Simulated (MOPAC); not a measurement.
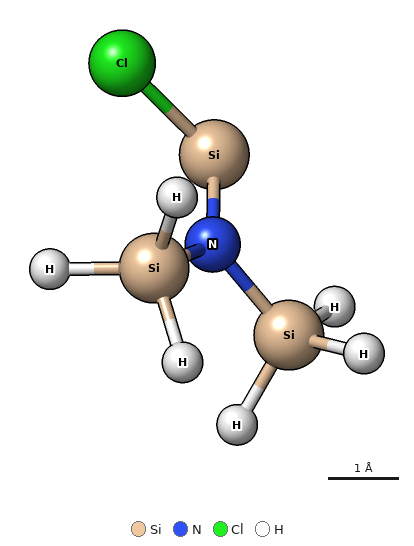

The structure as given in the input (ball-and-stick view, seen at a tilt).

# Frequency calculation, with input and output: Si3NH6Cl (part 1 of 3)

System: Si3NH6Cl, SMILES [SiH3]N([SiH3])[Si]Cl.
Method: PM3, closed shell (MOPAC 23.2.5).

The geometry was optimised with PM3.

**Log**
```
MOPAC v23.2.5
PM3 CALCULATION RESULTS

 *  PM3        - The PM3 Hamiltonian to be used
 *  SINGLET    - SPIN STATE DEFINED AS A SINGLET
 *  FORCE      - FORCE CALCULATION SPECIFIED
 *  THREADS=1  - MULTI-THREADING NOT USED
 *  AUX        - OUTPUT AUXILIARY INFORMATION
 *  THERMO     - THERMODYNAMIC QUANTITIES TO BE CALCULATED
PM3 FORCE THERMO SINGLET THREADS=1 AUX(PRECISION=6)
 frequencies of ClH6NSi3
 [SiH3]N([SiH3])[Si]Cl
   ATOM   CHEMICAL          X               Y               Z
  NUMBER   SYMBOL      (ANGSTROMS)     (ANGSTROMS)     (ANGSTROMS)

     1      Si         -1.35679500  *  -0.26787500  *   0.51822000  *
     2       N          0.06836200  *   0.24335000  *  -0.39217100  *
     3      Si          1.60642200  *  -0.26616700  *   0.32842500  *
     4      Si          0.33649500  *   1.11956300  *  -1.81483300  *
     5      Cl         -1.57340700  *   1.55984400  *  -2.39845300  *
     6       H         -0.93639400  *  -1.04215500  *   1.73425300  *
     7       H         -2.16838500  *   0.90216000  *   0.98510100  *
     8       H         -2.24881200  *  -1.15454000  *  -0.29638200  *
     9       H          1.78277000  *   0.29210000  *   1.70774200  *
    10       H          2.73763400  *   0.23202700  *  -0.52952200  *
    11       H          1.70848000  *  -1.75840400  *   0.41837500  *

          CARTESIAN COORDINATES

    NO.       ATOM           X           Y           Z

     1        Si         -1.3568     -0.2679      0.5182
     2         N          0.0684      0.2434     -0.3922
     3        Si          1.6064     -0.2662      0.3284
     4        Si          0.3365      1.1196     -1.8148
     5        Cl         -1.5734      1.5598     -2.3985
     6         H         -0.9364     -1.0422      1.7343
     7         H         -2.1684      0.9022      0.9851
     8         H         -2.2488     -1.1545     -0.2964
     9         H          1.7828      0.2921      1.7077
    10         H          2.7376      0.2320     -0.5295
    11         H          1.7085     -1.7584      0.4184

           Empirical Formula: H6 N Si3 Cl  =    11 atoms

      MOLECULAR POINT GROUP   :   Cs

 SINGLET STATE CALCULATION

      RHF CALCULATION, NO. OF DOUBLY OCCUPIED LEVELS = 15

          HEAT OF FORMATION =     -63.291039 KCALS/MOLE

          CARTESIAN COORDINATE DERIVATIVES

   NUMBER  ATOM         X            Y            Z

     1      Si     -0.009515    -0.001326    -0.006363
     2       N      0.023513     0.004268    -0.012867
     3      Si     -0.006205     0.021921     0.015952
     4      Si      0.000952    -0.015777     0.016624
     5      Cl     -0.005484     0.008377    -0.004341
     6       H     -0.000486    -0.002787     0.004109
     7       H     -0.011588    -0.014026    -0.000560
     8       H      0.004971     0.001406    -0.012958
     9       H     -0.013138    -0.004649    -0.000305
    10       H      0.001633    -0.009822    -0.005250
    11       H      0.015347     0.012415     0.005959

 DIPOLE           X         Y         Z       TOTAL
 POINT-CHG.     2.175     2.973    -0.000     3.684
 HYBRID        -3.009     0.233     0.000     3.018
 SUM           -0.834     3.206    -0.000     3.313

          GRADIENT NORM =   0.05988

          MOLECULAR WEIGHT =  139.76

          ROTATIONAL CONSTANTS IN CM(-1)

          A =    0.09921219   B =    0.04379813   C =    0.03104738

           PRINCIPAL MOMENTS OF INERTIA IN UNITS OF 10**(-40)*GRAM-CM**2

          A =      282.1503   B =      639.1312   C =      901.6139

          ORIENTATION OF MOLECULE IN FORCE CALCULATION

    NO.       ATOM         X         Y         Z

     1         Si      -1.7921    0.6051    0.0004
     2          N      -0.0254    0.6051    0.0004
     3         Si       0.6965    2.2248    0.0004
     4         Si       1.1775   -0.5850    0.0002
     5         Cl       0.0650   -2.3010   -0.0011
     6          H      -2.3037    2.0170    0.0004
     7          H      -2.3488   -0.0778   -1.2117
     8          H      -2.3485   -0.0774    1.2129
     9          H       0.2896    3.0117   -1.2081
    10          H       2.1953    2.0925   -0.0064
    11          H       0.3007    3.0076    1.2153

    FIRST DERIVATIVES WILL BE USED IN THE CALCULATION OF SECOND DERIVATIVES

          ESTIMATED TIME TO COMPLETE CALCULATION =        0.52 SECONDS

    FOR POINT-GROUP Cs   THERE ARE   2 UNIQUE SYMMETRY FUNCTIONS.

 STEP:   1 TIME =     0.00 SECS, INTEGRAL =      0.00 TIME LEFT: 172799.99
 STEP:   2 TIME =     0.00 SECS, INTEGRAL =      0.00 TIME LEFT: 172799.99
 STEP:   3 TIME =     0.01 SECS, INTEGRAL =      0.01 TIME LEFT: 172799.98
 STEP:   4 TIME =     0.01 SECS, INTEGRAL =      0.02 TIME LEFT: 172799.98
 STEP:   5 TIME =     0.01 SECS, INTEGRAL =      0.02 TIME LEFT: 172799.97
 STEP:   6 TIME =     0.00 SECS, INTEGRAL =      0.02 TIME LEFT: 172799.97
 STEP:   7 TIME =     0.01 SECS, INTEGRAL =      0.03 TIME LEFT: 172799.96
 STEP:   8 TIME =     0.01 SECS, INTEGRAL =      0.04 TIME LEFT: 172799.95
 STEP:   9 TIME =     0.01 SECS, INTEGRAL =      0.05 TIME LEFT: 172799.95
 STEP:  10 TIME =     0.01 SECS, INTEGRAL =      0.05 TIME LEFT: 172799.94
 STEP:  11 TIME =     0.00 SECS, INTEGRAL =      0.05 TIME LEFT: 172799.94
 STEP:  12 TIME =     0.00 SECS, INTEGRAL =      0.05 TIME LEFT: 172799.94
 STEP:  13 TIME =     0.01 SECS, INTEGRAL =      0.06 TIME LEFT: 172799.93
 STEP:  14 TIME =     0.01 SECS, INTEGRAL =      0.07 TIME LEFT: 172799.92
 STEP:  15 TIME =     0.01 SECS, INTEGRAL =      0.08 TIME LEFT: 172799.91
 STEP:  16 TIME =     0.00 SECS, INTEGRAL =      0.08 TIME LEFT: 172799.91
 STEP:  17 TIME =     0.01 SECS, INTEGRAL =      0.09 TIME LEFT: 172799.91
 STEP:  18 TIME =     0.01 SECS, INTEGRAL =      0.09 TIME LEFT: 172799.90
 STEP:  19 TIME =     0.00 SECS, INTEGRAL =      0.09 TIME LEFT: 172799.90
 STEP:  20 TIME =     0.00 SECS, INTEGRAL =      0.09 TIME LEFT: 172799.90
 STEP:  21 TIME =     0.01 SECS, INTEGRAL =      0.10 TIME LEFT: 172799.89
 STEP:  22                       INTEGRAL =      0.10 TIME LEFT: 172799.89
 STEP:  23                       INTEGRAL =      0.10 TIME LEFT: 172799.89
 STEP:  24                       INTEGRAL =      0.10 TIME LEFT: 172799.89
 STEP:  25 TIME =     0.01 SECS, INTEGRAL =      0.11 TIME LEFT: 172799.88
 STEP:  26 TIME =     0.01 SECS, INTEGRAL =      0.12 TIME LEFT: 172799.88
 STEP:  27 TIME =     0.00 SECS, INTEGRAL =      0.12 TIME LEFT: 172799.88
 STEP:  28 TIME =     0.01 SECS, INTEGRAL =      0.12 TIME LEFT: 172799.87
 STEP:  29 TIME =     0.01 SECS, INTEGRAL =      0.13 TIME LEFT: 172799.86
 STEP:  30 TIME =     0.00 SECS, INTEGRAL =      0.13 TIME LEFT: 172799.86
 STEP:  31                       INTEGRAL =      0.13 TIME LEFT: 172799.86
 STEP:  32                       INTEGRAL =      0.13 TIME LEFT: 172799.86
 STEP:  33                       INTEGRAL =      0.13 TIME LEFT: 172799.86

(To convert to Hartree/Bohr^2, multiply by (10^(-21) x N x a0^2)/(4.184 x 627.51) =  0.0642)

           FORCE MATRIX IN MILLIDYNES/ANGSTROM

                 Si  1       N  2      Si  3      Si  4      Cl  5       H  6
 ------------------------------------------------------------------------------
    Si    1   7.551585
     N    2   4.043096  10.536337
    Si    3   0.253459   4.037600   7.650891
    Si    4   0.314942   4.699801   0.508486   5.440825
    Cl    5   0.099334   0.414364   0.061311   1.087074   1.268285
     H    6   2.001266   0.264935   0.018743   0.041213   0.021614   2.203182
     H    7   1.991056   0.236917   0.020992   0.021566   0.016480   0.181273
     H    8   1.990930   0.235999   0.020886   0.021560   0.016487   0.181290
     H    9   0.010303   0.252256   1.980528   0.033023   0.012120   0.005035
     H   10   0.033635   0.254035   2.025345   0.034072   0.012989   0.005589
     H   11   0.010274   0.250798   1.980368   0.032935   0.012082   0.004943

                  H  7       H  8       H  9       H 10       H 11
 ------------------------------------------------------------------
     H    7   2.182613
     H    8   0.184684   2.182613
     H    9   0.001758   0.001728   2.177638
     H   10   0.006529   0.006541   0.175598   2.225446
     H   11   0.001707   0.001767   0.185665   0.175830   2.177638

          HEAT OF FORMATION =     -63.291039 KCALS/MOLE

          ZERO POINT ENERGY      32.940 KCAL/MOL

           NORMAL COORDINATE ANALYSIS (Total motion = 1 Angstrom)

   Root No.       1         2         3         4         5         6         7         8

                 1 A"      1 A'      2 A"      3 A"      2 A'      4 A"      3 A'      4 A'

                   5.3      60.0      72.2     125.2     135.5     192.1     216.7     366.1

           1    0.0000   -0.0536    0.0000    0.0000   -0.0453    0.0000   -0.0185   -0.0375
           2    0.0000    0.1071   -0.0000   -0.0000   -0.0458    0.0000    0.0247    0.0026
           3    0.0013    0.0001    0.0337    0.0117   -0.0000   -0.0179   -0.0000   -0.0000
           4    0.0000   -0.0540    0.0000   -0.0000   -0.0461    0.0000   -0.0166   -0.0214
           5   -0.0000   -0.0125   -0.0000    0.0000    0.0207   -0.0001   -0.0847   -0.0085
           6    0.0086    0.0000    0.0494   -0.0141    0.0000    0.1632   -0.0000    0.0000
           7   -0.0000    0.0072    0.0000    0.0000    0.0690    0.0000   -0.0345   -0.0011
           8    0.0000   -0.0357    0.0000   -0.0000   -0.0294   -0.0000   -0.0873   -0.0073
           9   -0.0159   -0.0000   -0.0617    0.0017   -0.0000   -0.0061   -0.0000    0.0000
          10    0.0000   -0.0346    0.0000   -0.0000   -0.0230   -0.0000    0.0698    0.1812
          11   -0.0000    0.0059   -0.0000    0.0000    0.0416    0.0000   -0.0012    0.1957
          12    0.0151   -0.0000    0.1041   -0.0115    0.0000   -0.0474    0.0000    0.0001
          13   -0.0000    0.0878   -0.0000   -0.0000    0.0120   -0.0000   -0.0027   -0.1060
          14    0.0000   -0.0643    0.0000   -0.0000    0.0291   -0.0000    0.0849   -0.1483
          15   -0.0017   -0.0000   -0.0741    0.0015   -0.0000    0.0047    0.0000   -0.0001
          16    0.0000    0.0317    0.0000    0.0000   -0.1096    0.0000    0.1129    0.0579
          17   -0.0001    0.1378    0.0000   -0.0000   -0.0709    0.0000    0.0754    0.0397
          18    0.2869    0.0001   -0.0729    0.0467    0.0000   -0.0965    0.0000   -0.0000
          19    0.0090   -0.0939    0.0026   -0.0203   -0.0138    0.1458   -0.0803   -0.0630
          20    0.2489    0.1368   -0.0906    0.0223   -0.0710   -0.0117    0.0764    0.0413
          21   -0.1433    0.0020    0.0836    0.0086   -0.0009   -0.0793   -0.0003   -0.0075
          22   -0.0091   -0.0939   -0.0026    0.0203   -0.0138   -0.1458   -0.0803   -0.0630
          23   -0.2488    0.1368    0.0905   -0.0223   -0.0710    0.0118    0.0764    0.0412
          24   -0.1434   -0.0018    0.0837    0.0086    0.0008   -0.0793    0.0004    0.0074
          25   -0.0196    0.0347    0.0129    0.2296    0.1371   -0.0153   -0.0313    0.0626
          26   -0.0106   -0.0217   -0.0943   -0.0883    0.0055   -0.1313   -0.0858    0.0116
          27   -0.0162   -0.0001   -0.1275   -0.1326    0.0007   -0.0874   -0.0001   -0.0039
          28   -0.0000    0.0038    0.0000    0.0000    0.0602    0.0000   -0.0322   -0.0052
          29    0.0000   -0.0893    0.0000   -0.0001   -0.1711   -0.0000   -0.0883   -0.1337
          30   -0.0407   -0.0000   -0.0393    0.2911   -0.0001   -0.0144   -0.0000    0.0000
          31    0.0196    0.0347   -0.0129   -0.2296    0.1371    0.0154   -0.0313    0.0626
          32    0.0106   -0.0217    0.0944    0.0884    0.0055    0.1313   -0.0858    0.0115
          33   -0.0162    0.0001   -0.1275   -0.1325   -0.0007   -0.0874    0.0001    0.0040

   Root No.       9        10        11        12        13        14        15        16

                 5 A'      6 A'      5 A"      7 A'      6 A"      8 A'      9 A'      7 A"

                 554.8     566.2     586.6     595.2     634.3     841.2     853.6     861.1

           1    0.1041   -0.0020    0.0000    0.0019   -0.0000   -0.0064   -0.0229    0.0000
           2    0.0032    0.0158    0.0000   -0.0249   -0.0000    0.0004    0.0033    0.0000
           3   -0.0000    0.0000   -0.0212    0.0000   -0.0200   -0.0000    0.0000    0.0029
           4   -0.0117    0.0004    0.0000   -0.0007    0.0000   -0.0038   -0.0029    0.0000
           5    0.0085   -0.0020   -0.0000   -0.0051   -0.0000   -0.0073   -0.0012    0.0000
           6    0.0000   -0.0000    0.0023   -0.0000    0.0478   -0.0000    0.0000   -0.0050
           7   -0.0417    0.0167    0.0000    0.0194   -0.0000   -0.0120    0.0058    0.0000
           8   -0.0621   -0.0226   -0.0000   -0.0014    0.0000   -0.0156    0.0080    0.0000
           9   -0.0000   -0.0000    0.0200   -0.0000   -0.0205   -0.0000    0.0000   -0.0121
          10   -0.0688   -0.0025   -0.0000   -0.0173    0.0000   -0.0022    0.0011   -0.0000
          11    0.0723    0.0128   -0.0000    0.0160    0.0000    0.0027   -0.0028   -0.0000
          12    0.0000    0.0000   -0.0012    0.0000   -0.0012    0.0000   -0.0000    0.0000
          13   -0.0008   -0.0025   -0.0000    0.0010    0.0000   -0.0000    0.0003   -0.0000
          14   -0.0041   -0.0007   -0.0000   -0.0005    0.0000    0.0000    0.0005   -0.0000
          15   -0.0000    0.0000    0.0007    0.0000    0.0002    0.0000   -0.0000   -0.0001
          16    0.0918   -0.1639    0.0000    0.2393   -0.0000    0.0851    0.2450    0.0000
          17    0.0003   -0.0508   -0.0000    0.0729   -0.0000    0.0325    0.0984    0.0000
          18    0.0000   -0.0000    0.1017    0.0000    0.1013   -0.0000    0.0000   -0.0713
          19    0.1291    0.0820   -0.1760   -0.1075   -0.1558    0.0759    0.1918   -0.0264
          20   -0.0100   -0.0732   -0.0130    0.1059   -0.0160   -0.0287   -0.1015    0.0379
          21   -0.0051    0.0081    0.0753   -0.0181    0.0694   -0.0203   -0.0377   -0.0084
          22    0.1291    0.0820    0.1760   -0.1075    0.1559    0.0759    0.1918    0.0264
          23   -0.0100   -0.0732    0.0130    0.1059    0.0159   -0.0287   -0.1016   -0.0379
          24    0.0051   -0.0082    0.0753    0.0182    0.0694    0.0202    0.0377   -0.0085
          25    0.0315   -0.1422   -0.0607   -0.0938    0.0506    0.1905   -0.0738   -0.2241
          26   -0.0514   -0.0717   -0.1624   -0.0377    0.1582    0.1004   -0.0153   -0.0575
          27   -0.0148    0.0159   -0.0735    0.0103    0.0751    0.0072    0.0106    0.0335
          28   -0.0459    0.0260    0.0000    0.0251   -0.0000    0.0126   -0.0038    0.0000
          29   -0.2227    0.2246    0.0000    0.1665   -0.0000    0.2726   -0.1034   -0.0001
          30   -0.0001    0.0001   -0.0925    0.0000    0.1016    0.0001   -0.0000    0.3470
          31    0.0315   -0.1422    0.0607   -0.0938   -0.0507    0.1905   -0.0738    0.2241
          32   -0.0514   -0.0716    0.1625   -0.0377   -0.1583    0.1004   -0.0153    0.0575
          33    0.0148   -0.0159   -0.0734   -0.0104    0.0750   -0.0071   -0.0106    0.0336

   Root No.      17        18        19        20        21        22        23        24

                 8 A"     10 A'     11 A'     12 A'     13 A'      9 A"     10 A"     14 A'

                 870.0     870.3     878.2    1007.6    1133.2    1922.1    1923.0    1928.8

           1   -0.0000   -0.0096    0.0071   -0.0430   -0.0736    0.0000   -0.0000   -0.0029
           2    0.0000   -0.0145   -0.0002   -0.0083    0.0046    0.0000    0.0000   -0.0211
           3   -0.0113   -0.0000   -0.0000   -0.0000    0.0000   -0.0016   -0.0243   -0.0000
           4    0.0000    0.0018   -0.0081    0.1264    0.3081    0.0000   -0.0000   -0.0002
           5    0.0000    0.0114    0.0051    0.2740   -0.1397    0.0000    0.0000   -0.0015
           6   -0.0079    0.0000    0.0000    0.0001   -0.0001   -0.0013   -0.0011   -0.0000
           7    0.0000   -0.0020    0.0060   -0.0389   -0.0096    0.0000    0.0000    0.0000
           8   -0.0000   -0.0040   -0.0199   -0.0930    0.0000    0.0000   -0.0000    0.0001
           9   -0.0022   -0.0000    0.0000   -0.0000    0.0000   -0.0243    0.0016    0.0000
          10   -0.0000    0.0035    0.0025    0.0208   -0.0693   -0.0000    0.0000   -0.0000
          11   -0.0000   -0.0039   -0.0023   -0.0246    0.0634   -0.0000   -0.0000   -0.0000
          12    0.0002   -0.0000    0.0000   -0.0000    0.0000   -0.0001    0.0000    0.0000
          13   -0.0000    0.0002   -0.0002    0.0016    0.0017   -0.0000    0.0000   -0.0000
          14   -0.0000    0.0000   -0.0006   -0.0048    0.0022   -0.0000    0.0000    0.0000
          15   -0.0001   -0.0000   -0.0000   -0.0000   -0.0000   -0.0000   -0.0000   -0.0000
          16    0.0000   -0.1229   -0.0151    0.1255   -0.1058    0.0000   -0.0000   -0.1422
          17   -0.0001   -0.0467   -0.0078    0.0620   -0.0302    0.0000    0.0000    0.3588
          18    0.3415   -0.0000   -0.0000    0.0000   -0.0000   -0.0013   -0.0153    0.0001
          19    0.1478    0.1682   -0.0179   -0.0920   -0.0238    0.0119    0.1730    0.1105
          20   -0.1817    0.2693    0.0092   -0.0212   -0.0024    0.0143    0.2094    0.1217
          21    0.0314   -0.2340    0.0061    0.0403   -0.0073    0.0243    0.3557    0.2403
          22   -0.1478    0.1682   -0.0179   -0.0921   -0.0238   -0.0119   -0.1730    0.1105
          23    0.1817    0.2692    0.0092   -0.0212   -0.0024   -0.0143   -0.2096    0.1219
          24    0.0316    0.2342   -0.0061   -0.0404    0.0073    0.0243    0.3556   -0.2402
          25   -0.0454   -0.0095   -0.1308   -0.0146    0.0332    0.1225   -0.0084   -0.0003
          26   -0.0133   -0.0057    0.3101   -0.0733    0.0718   -0.2440    0.0167    0.0013
          27    0.0057    0.0010    0.2521   -0.0090    0.0460    0.3547   -0.0243   -0.0017
          28    0.0000   -0.0026   -0.0041   -0.0202   -0.0046    0.0000   -0.0000    0.0044
          29   -0.0000   -0.0183   -0.0583   -0.0034   -0.1384   -0.0000   -0.0000   -0.0006
          30    0.0686   -0.0000    0.0000    0.0000   -0.0000   -0.0150    0.0011    0.0000
          31    0.0454   -0.0095   -0.1309   -0.0146    0.0332   -0.1225    0.0084   -0.0003
          32    0.0133   -0.0057    0.3103   -0.0733    0.0718    0.2438   -0.0167    0.0013
          33    0.0057   -0.0010   -0.2519    0.0090   -0.0459    0.3549   -0.0243    0.0017

   Root No.      25        26        27

                15 A'     16 A'     17 A'

                1933.5    1951.4    1957.4
```

Cost: the MOPAC run behind this (11 atoms in its input) took 0.2 s of wall time on one thread of Arm Neoverse N1. Launch command: `mopac run.mop`. The host was shared, so the time is rough.
